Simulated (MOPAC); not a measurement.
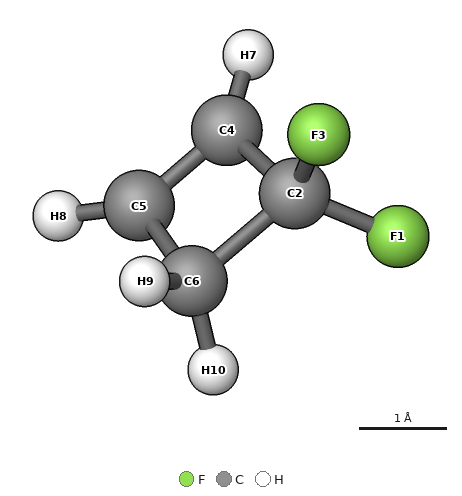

*The input geometry (ball-and-stick view, seen at a tilt; atoms are numbered from 1 in the order of the input).*

Bond lengths as drawn: C–C 1.34 to 1.57 Å, C–F 1.34 Å and C–H 1.06 to 1.11 Å.

# Run report: C₄H₄F₂, frequency calculation (part 1 of 3)

C₄H₄F₂, SMILES FC1(F)C=CC1, computed with PM6-D3H4, closed shell, dispersion D3H4 (MOPAC 23.2.5).

The geometry was optimised with PM6-D3H4.

Log
```
MOPAC v23.2.5
PM6-D3H4 CALCULATION RESULTS

 *  PM6-D3H4   - CORRECT DISPERSION AND HYDROGEN BOND TERMS USING THE D3H4 METHOD
 *
 *
 *
 *                 CHARGE ON SYSTEM = 0
 *
 *
 *
 *  FORCE      - FORCE CALCULATION SPECIFIED
 *  THREADS=1  - MULTI-THREADING NOT USED
 *  AUX        - OUTPUT AUXILIARY INFORMATION
 *  THERMO     - THERMODYNAMIC QUANTITIES TO BE CALCULATED
PM6-D3H4 FORCE THERMO CHARGE=0 THREADS=1 AUX(PRECISION=6)
 C4H4F2 frequencies

   ATOM   CHEMICAL          X               Y               Z
  NUMBER   SYMBOL      (ANGSTROMS)     (ANGSTROMS)     (ANGSTROMS)

     1       F         -1.90182000  *  -0.64790900  *   0.31489000  *
     2       C         -0.55824200  *  -0.66252900  *   0.27686000  *
     3       F         -0.26062100  *  -1.80312100  *   0.92299700  *
     4       C          0.10359300  *  -0.43939300  *  -1.08351800  *
     5       C          0.72993300  *   0.67166900  *  -0.65972800  *
     6       C          0.17630900  *   0.63585600  *   0.76233000  *
     7       H          0.03382600  *  -1.00927000  *  -1.97831900  *
     8       H          1.39415600  *   1.38641500  *  -1.08965800  *
     9       H          0.93057400  *   0.47535600  *   1.55400200  *
    10       H         -0.49041600  *   1.47705300  *   1.02563200  *

          CARTESIAN COORDINATES

    NO.       ATOM           X           Y           Z

     1         F         -1.9018     -0.6479      0.3149
     2         C         -0.5582     -0.6625      0.2769
     3         F         -0.2606     -1.8031      0.9230
     4         C          0.1036     -0.4394     -1.0835
     5         C          0.7299      0.6717     -0.6597
     6         C          0.1763      0.6359      0.7623
     7         H          0.0338     -1.0093     -1.9783
     8         H          1.3942      1.3864     -1.0897
     9         H          0.9306      0.4754      1.5540
    10         H         -0.4904      1.4771      1.0256

           Empirical Formula: C4 H4 F2  =    10 atoms

      MOLECULAR POINT GROUP   :   Cs

      RHF CALCULATION, NO. OF DOUBLY OCCUPIED LEVELS = 17

          HEAT OF FORMATION =     -67.033227 KCALS/MOLE

          CARTESIAN COORDINATE DERIVATIVES

   NUMBER  ATOM         X            Y            Z

     1       F      0.003398     0.016847    -0.002513
     2       C     -0.010636    -0.004806    -0.007180
     3       F      0.017005    -0.005237     0.002454
     4       C     -0.017218    -0.000386     0.001737
     5       C     -0.002887    -0.003221     0.003741
     6       C     -0.007987    -0.003032    -0.000562
     7       H      0.002770    -0.000687     0.002167
     8       H      0.021544     0.002605    -0.004785
     9       H     -0.020358     0.004085     0.005065
    10       H      0.014369    -0.006169    -0.000123

 DIPOLE           X         Y         Z       TOTAL
 POINT-CHG.     1.701    -2.119    -0.434     2.752
 HYBRID        -0.171     0.214    -0.079     0.285
 SUM            1.529    -1.906    -0.513     2.497

          GRADIENT NORM =   0.04925

          MOLECULAR WEIGHT =   90.07

          ROTATIONAL CONSTANTS IN CM(-1)

          A =    0.20694099   B =    0.11028971   C =    0.10651358

           PRINCIPAL MOMENTS OF INERTIA IN UNITS OF 10**(-40)*GRAM-CM**2

          A =      135.2692   B =      253.8111   C =      262.8092

          ORIENTATION OF MOLECULE IN FORCE CALCULATION

    NO.       ATOM         X         Y         Z

     1          F      -1.5285    0.2291    0.0050
     2          C      -0.1843    0.2291    0.0050
     3          F       0.1073    1.5413    0.0050
     4          C       0.5133   -0.6396    1.0525
     5          C       1.1153   -1.3884    0.1126
     6          C       0.5221   -0.6508   -1.0849
     7          H       0.4751   -0.5922    2.1139
     8          H       1.7836   -2.2192    0.1088
     9          H       1.2554   -0.1134   -1.7133
    10          H      -0.1609   -1.2518   -1.7125

    FIRST DERIVATIVES WILL BE USED IN THE CALCULATION OF SECOND DERIVATIVES

          ESTIMATED TIME TO COMPLETE CALCULATION =        0.47 SECONDS

    FOR POINT-GROUP Cs   THERE ARE   2 UNIQUE SYMMETRY FUNCTIONS.

 STEP:   1 TIME =     0.00 SECS, INTEGRAL =      0.00 TIME LEFT: 172800.00
 STEP:   2 TIME =     0.00 SECS, INTEGRAL =      0.00 TIME LEFT: 172800.00
 STEP:   3 TIME =     0.00 SECS, INTEGRAL =      0.00 TIME LEFT: 172800.00
 STEP:   4 TIME =     0.01 SECS, INTEGRAL =      0.01 TIME LEFT: 172799.99
 STEP:   5 TIME =     0.00 SECS, INTEGRAL =      0.01 TIME LEFT: 172799.99
 STEP:   6 TIME =     0.00 SECS, INTEGRAL =      0.01 TIME LEFT: 172799.99
 STEP:   7                       INTEGRAL =      0.01 TIME LEFT: 172799.99
 STEP:   8                       INTEGRAL =      0.01 TIME LEFT: 172799.99
 STEP:   9                       INTEGRAL =      0.01 TIME LEFT: 172799.99
 STEP:  10 TIME =     0.01 SECS, INTEGRAL =      0.02 TIME LEFT: 172799.98
 STEP:  11 TIME =     0.00 SECS, INTEGRAL =      0.02 TIME LEFT: 172799.98
 STEP:  12 TIME =     0.00 SECS, INTEGRAL =      0.02 TIME LEFT: 172799.98
 STEP:  13 TIME =     0.00 SECS, INTEGRAL =      0.02 TIME LEFT: 172799.98
 STEP:  14 TIME =     0.01 SECS, INTEGRAL =      0.02 TIME LEFT: 172799.98
 STEP:  15 TIME =     0.00 SECS, INTEGRAL =      0.02 TIME LEFT: 172799.98
 STEP:  16 TIME =     0.00 SECS, INTEGRAL =      0.02 TIME LEFT: 172799.98
 STEP:  17 TIME =     0.00 SECS, INTEGRAL =      0.02 TIME LEFT: 172799.98
 STEP:  18 TIME =     0.01 SECS, INTEGRAL =      0.03 TIME LEFT: 172799.97
 STEP:  19 TIME =     0.00 SECS, INTEGRAL =      0.03 TIME LEFT: 172799.97
 STEP:  20 TIME =     0.00 SECS, INTEGRAL =      0.03 TIME LEFT: 172799.97
 STEP:  21 TIME =     0.00 SECS, INTEGRAL =      0.03 TIME LEFT: 172799.97
 STEP:  22 TIME =     0.01 SECS, INTEGRAL =      0.04 TIME LEFT: 172799.96
 STEP:  23 TIME =     0.00 SECS, INTEGRAL =      0.04 TIME LEFT: 172799.96
 STEP:  24 TIME =     0.00 SECS, INTEGRAL =      0.04 TIME LEFT: 172799.96
 STEP:  25 TIME =     0.00 SECS, INTEGRAL =      0.04 TIME LEFT: 172799.96
 STEP:  26 TIME =     0.01 SECS, INTEGRAL =      0.05 TIME LEFT: 172799.95
 STEP:  27 TIME =     0.00 SECS, INTEGRAL =      0.05 TIME LEFT: 172799.95
 STEP:  28                       INTEGRAL =      0.05 TIME LEFT: 172799.95
 STEP:  29                       INTEGRAL =      0.05 TIME LEFT: 172799.95
 STEP:  30                       INTEGRAL =      0.05 TIME LEFT: 172799.95

(To convert to Hartree/Bohr^2, multiply by (10^(-21) x N x a0^2)/(4.184 x 627.51) =  0.0642)

           FORCE MATRIX IN MILLIDYNES/ANGSTROM

                  F  1       C  2       F  3       C  4       C  5       C  6
 ------------------------------------------------------------------------------
     F    1   7.609732
     C    2   5.743445  14.426195
     F    3   1.680456   5.742768   7.609732
     C    4   0.636987   3.304956   0.636752  15.515951
     C    5   0.066766   1.854726   0.066719   9.260172  15.508607
     C    6   0.587765   2.697693   0.588132   1.815222   3.456456  11.704870
     H    7   0.024853   0.435477   0.024799   3.732552   0.554706   0.114112
     H    8   0.026519   0.146880   0.026524   0.548175   3.704054   0.427429
     H    9   0.041601   0.524792   0.038349   0.034726   0.544538   3.413311
     H   10   0.038410   0.524533   0.041413   0.034875   0.544852   3.413478

                  H  7       H  8       H  9       H 10
 ------------------------------------------------------
     H    7   4.404315
     H    8   0.026776   4.376838
     H    9   0.016359   0.020421   4.275527
     H   10   0.016744   0.020702   0.571628   4.275527

          HEAT OF FORMATION =     -67.033227 KCALS/MOLE

          ZERO POINT ENERGY      42.248 KCAL/MOL

           NORMAL COORDINATE ANALYSIS (Total motion = 1 Angstrom)

   Root No.       1         2         3         4         5         6         7         8

                 1 A"      2 A"      1 A'      2 A'      3 A"      3 A'      4 A"      5 A"

                 201.9     288.7     433.8     459.0     463.8     705.6     829.8     899.8

           1   -0.0407    0.0138    0.0070    0.0008    0.0465    0.1007    0.0158    0.0118
           2    0.0526   -0.0141    0.1459   -0.0066   -0.0235    0.0396   -0.0028   -0.0019
           3   -0.0191   -0.0842   -0.0059   -0.0623    0.0033    0.0013   -0.0001    0.0034
           4   -0.0431    0.0140    0.0216   -0.0001    0.0409    0.0593   -0.0007   -0.0037
           5   -0.0346    0.0112   -0.0269   -0.0003    0.0329   -0.0739   -0.0006   -0.0029
           6   -0.0001    0.0000    0.0117    0.1048    0.0001   -0.0040   -0.0000   -0.0000
           7    0.0425   -0.0111   -0.1440    0.0064   -0.0129   -0.0605    0.0006    0.0007
           8   -0.0511    0.0163    0.0246   -0.0020    0.0505   -0.0898    0.0161    0.0120
           9    0.0192    0.0842   -0.0061   -0.0623   -0.0033    0.0009    0.0001   -0.0034
          10   -0.0183    0.0708    0.0580    0.0445   -0.0554   -0.0204   -0.0173   -0.0706
          11   -0.0148    0.0569   -0.0724   -0.0556   -0.0444    0.0251   -0.0139   -0.0567
          12   -0.0001    0.0002   -0.0187    0.0567   -0.0001    0.0859   -0.0000   -0.0002
          13    0.0890   -0.0144    0.0672    0.0007    0.0186   -0.0694   -0.0195    0.0145
          14    0.0715   -0.0116   -0.0837   -0.0006    0.0150    0.0864   -0.0156    0.0116
          15    0.0002   -0.0000   -0.0033   -0.0206    0.0001    0.0015   -0.0000    0.0000
          16   -0.0317   -0.0664    0.0503   -0.0515   -0.0293   -0.0208   -0.0312    0.0193
          17   -0.0254   -0.0533   -0.0624    0.0640   -0.0236    0.0263   -0.0250    0.0155
          18   -0.0001   -0.0002    0.0262    0.0538   -0.0001   -0.0773   -0.0001    0.0001
          19   -0.0478    0.1726    0.0705    0.1014   -0.1839   -0.0298    0.1068    0.3754
          20   -0.0385    0.1387   -0.0881   -0.1265   -0.1476    0.0367    0.0858    0.3016
          21   -0.0002    0.0005   -0.0163    0.0604   -0.0005    0.0827    0.0003    0.0010
          22    0.2114   -0.0422    0.0676    0.0010    0.0674   -0.0683    0.2837   -0.0685
          23    0.1698   -0.0339   -0.0841   -0.0007    0.0542    0.0851    0.2279   -0.0550
          24    0.0005   -0.0001   -0.0069   -0.1156    0.0003   -0.0199    0.0008   -0.0002
          25   -0.1224   -0.0984    0.0493   -0.0833   -0.0986   -0.0306    0.1133   -0.0903
          26   -0.0004   -0.1109   -0.0575    0.0984   -0.1002    0.0281   -0.0209    0.0503
          27   -0.0828   -0.0823    0.0299    0.0425   -0.1339   -0.0885    0.1504   -0.0844
          28   -0.0271   -0.1298    0.0457   -0.0781   -0.1195   -0.0204    0.0045    0.0294
          29   -0.1196   -0.0724   -0.0604    0.1025   -0.0752    0.0363    0.1155   -0.0993
          30    0.0823    0.0816    0.0297    0.0425    0.1334   -0.0886   -0.1501    0.0843

   Root No.       9        10        11        12        13        14        15        16

                 4 A'      6 A"      7 A"      5 A'      6 A'      7 A'      8 A'      9 A'

                 903.2     933.6    1006.4    1009.8    1066.5    1088.6    1208.6    1231.1

           1    0.0385    0.0261    0.0002    0.0274   -0.0189   -0.0228    0.0035   -0.0027
           2    0.0032   -0.0015   -0.0007    0.0011   -0.0007   -0.0005    0.0002   -0.0003
           3    0.0009   -0.0019   -0.0004   -0.0055    0.0001   -0.0029   -0.0002    0.0021
           4    0.0085   -0.0138    0.0011   -0.0079    0.0109    0.0137   -0.0059    0.0015
           5   -0.0104   -0.0111    0.0009    0.0094   -0.0135   -0.0172    0.0073   -0.0018
           6   -0.0449   -0.0000    0.0000    0.1348   -0.0308    0.0616   -0.0082   -0.0484
           7   -0.0115    0.0042   -0.0007   -0.0069    0.0046    0.0055   -0.0010    0.0008
           8   -0.0369    0.0258    0.0003   -0.0265    0.0183    0.0221   -0.0034    0.0026
           9    0.0009    0.0019    0.0004   -0.0055    0.0000   -0.0029   -0.0002    0.0022
          10   -0.0139   -0.0017   -0.0205   -0.0460    0.0206    0.0152    0.0313    0.0136
          11    0.0174   -0.0013   -0.0165    0.0574   -0.0256   -0.0190   -0.0390   -0.0171
          12   -0.0607    0.0000   -0.0001   -0.0918    0.0256    0.0208    0.0107    0.0252
          13    0.0442    0.0171    0.0642    0.0003    0.0179    0.0164   -0.0167   -0.0258
          14   -0.0550    0.0137    0.0516   -0.0003   -0.0224   -0.0205    0.0209    0.0323
          15    0.0347    0.0001    0.0002   -0.0405    0.0396    0.0076   -0.0562   -0.0609
          16   -0.0571   -0.0482   -0.0349    0.0256   -0.0232    0.0132   -0.0214    0.0487
          17    0.0711   -0.0388   -0.0281   -0.0318    0.0289   -0.0164    0.0266   -0.0608
          18    0.0630   -0.0001   -0.0001   -0.0103   -0.0567   -0.0615    0.0259    0.0644
          19   -0.1522   -0.0495    0.0238    0.0347    0.0789   -0.2973   -0.1178   -0.0493
          20    0.1895   -0.0397    0.0191   -0.0431   -0.0981    0.3702    0.1466    0.0612
          21   -0.0729   -0.0001    0.0001   -0.0767    0.0330   -0.0063   -0.0095    0.0117
          22    0.0386   -0.0954   -0.2027    0.0017    0.0182    0.0167   -0.0136   -0.0215
          23   -0.0480   -0.0766   -0.1629   -0.0034   -0.0238   -0.0206    0.0160    0.0264
          24    0.0132   -0.0002   -0.0005    0.3735    0.3697   -0.0732    0.2466    0.0947
          25   -0.0851   -0.1064    0.1876   -0.0407   -0.0787   -0.0559    0.1276   -0.1728
          26    0.1116    0.2653   -0.1610    0.0573    0.0827    0.0487   -0.1371    0.2168
          27    0.0597    0.1631    0.1238    0.0010   -0.0699   -0.0754    0.0514    0.0231
          28   -0.0906    0.2367   -0.1164   -0.0470   -0.0637   -0.0355    0.1062   -0.1745
          29    0.1072   -0.1607    0.2182    0.0522    0.0947    0.0652   -0.1543    0.2155
          30    0.0595   -0.1627   -0.1236    0.0009   -0.0698   -0.0753    0.0514    0.0230

   Root No.      17        18        19        20        21        22        23        24

                 8 A"     10 A'     11 A'     12 A'      9 A"     13 A'     14 A'     15 A'

                1301.7    1369.0    1393.2    1708.6    2666.0    2784.7    2793.9    2805.1

           1   -0.0913   -0.0013    0.0826    0.0072    0.0003    0.0000    0.0002    0.0002
           2   -0.0024   -0.0002   -0.0022   -0.0005   -0.0002    0.0000    0.0000   -0.0001
           3   -0.0005   -0.0007   -0.0004    0.0015   -0.0002   -0.0000    0.0000   -0.0000
           4    0.2127    0.0021   -0.1926   -0.0234   -0.0013   -0.0007   -0.0014   -0.0003
           5    0.1709   -0.0026    0.2398    0.0292   -0.0011    0.0008    0.0017    0.0004
           6    0.0006   -0.0017   -0.0094   -0.0182   -0.0000   -0.0009    0.0028    0.0000
           7   -0.0221    0.0005   -0.0157   -0.0010   -0.0001   -0.0000   -0.0000    0.0000
           8   -0.0887    0.0012   -0.0811   -0.0071    0.0003   -0.0000   -0.0002   -0.0002
           9    0.0003   -0.0007   -0.0006    0.0014    0.0002   -0.0000   -0.0000   -0.0000
          10   -0.0216    0.0036    0.0582   -0.0942   -0.0003    0.0014   -0.0009    0.0033
          11   -0.0174   -0.0045   -0.0725    0.1168   -0.0002   -0.0016    0.0011   -0.0040
          12   -0.0001    0.0023    0.0321    0.1604   -0.0000   -0.0219    0.0123   -0.0390
          13    0.0088   -0.0024    0.0120    0.1019   -0.0016    0.0289    0.0073   -0.0128
          14    0.0071    0.0030   -0.0151   -0.1264   -0.0013   -0.0359   -0.0091    0.0160
          15   -0.0000    0.0072    0.0555   -0.1507   -0.0000   -0.0036    0.0021    0.0031
          16   -0.0338    0.0037    0.0263   -0.0086   -0.0450    0.0010   -0.0010   -0.0006
          17   -0.0271   -0.0044   -0.0324    0.0107   -0.0362   -0.0013    0.0011    0.0007
          18   -0.0001   -0.0646   -0.0660   -0.0166   -0.0001   -0.0021    0.0260    0.0123
          19    0.0520   -0.0016   -0.0416    0.0095    0.0004   -0.0122    0.0062   -0.0180
          20    0.0417    0.0020    0.0516   -0.0123    0.0003    0.0142   -0.0071    0.0210
          21    0.0001    0.0036    0.0169    0.1979    0.0000    0.2979   -0.1501    0.4344
          22    0.0242   -0.0025    0.0152    0.1209   -0.0007   -0.3519   -0.0728    0.1328
          23    0.0195    0.0032   -0.0188   -0.1506   -0.0005    0.4380    0.0906   -0.1652
          24   -0.0000   -0.0126   -0.0132    0.0265   -0.0000    0.0061    0.0007   -0.0025
          25   -0.0494    0.1755   -0.0582    0.0410    0.2984   -0.0225    0.2306    0.0945
          26    0.1453    0.2060    0.0439   -0.0121    0.2164   -0.0174    0.1698    0.0701
          27    0.0982    0.3573   -0.0654    0.0095   -0.2884    0.0181   -0.1825   -0.0753
          28    0.1315   -0.2401   -0.0300    0.0028    0.2747    0.0217   -0.2149   -0.0886
          29   -0.0793   -0.1280    0.0665   -0.0428    0.2440    0.0181   -0.1881   -0.0770
          30   -0.0980    0.3562   -0.0654    0.0095    0.2899    0.0182   -0.1836   -0.0757

           MASS-WEIGHTED COORDINATE ANALYSIS (NORMAL COORDINATES)

   Root No.       1         2         3         4         5         6         7         8

                 1 A"      2 A"      1 A'      2 A'      3 A"      3 A'      4 A"      5 A"

                 201.9     288.7     433.8     459.0     463.8     705.6     829.8     899.8
```

Cost: the MOPAC run behind this (10 atoms in its input) took 0.08 s of wall time on one thread of Intel Xeon 6975P-C (Granite Rapids). The command was `mopac run.mop`. The host was shared, so the time is rough.
